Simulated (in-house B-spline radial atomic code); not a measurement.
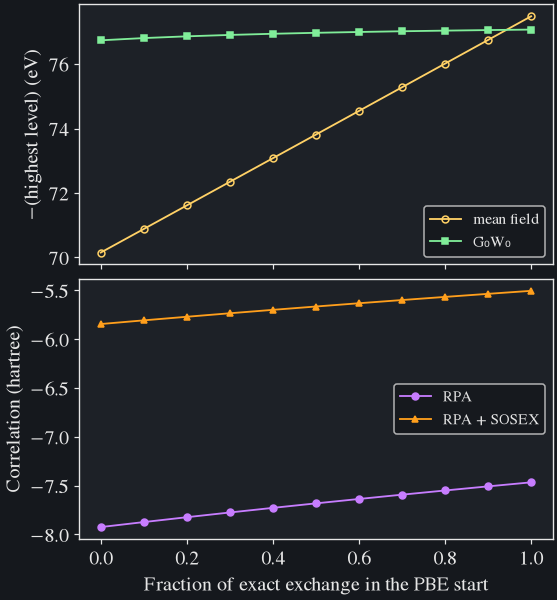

G₀W₀ and RPA for Pa⁵⁺ ([Xe] 4f¹⁴ 5d¹⁰ 6s² 6p⁶) as exact exchange is mixed into the PBE start. All-electron spherical atom, scalar X2C, no spin-orbit coupling, Breit or QED terms; computed with a B-spline radial code.

### How do the results depend on the fraction of exact exchange?

The mean-field binding energy of 6p runs from 70.15 eV at fraction 0 to 77.48 eV at 1, the G₀W₀ value only from 76.74 to 77.07 eV. The correction vanishes near a fraction of 0.94. The RPA correlation energy goes from −7.92 to −7.47 hartree, and with SOSEX from −5.84 to −5.50.

Note: relativistic terms absent here (spin-orbit coupling, Breit, QED) can be large for so heavy or highly charged an atom or ion.

Time and hardware: 5 timed runs behind this took 8.8 to 9.3 s of wall time each (median 9.1 s), on one thread (processor not recorded).
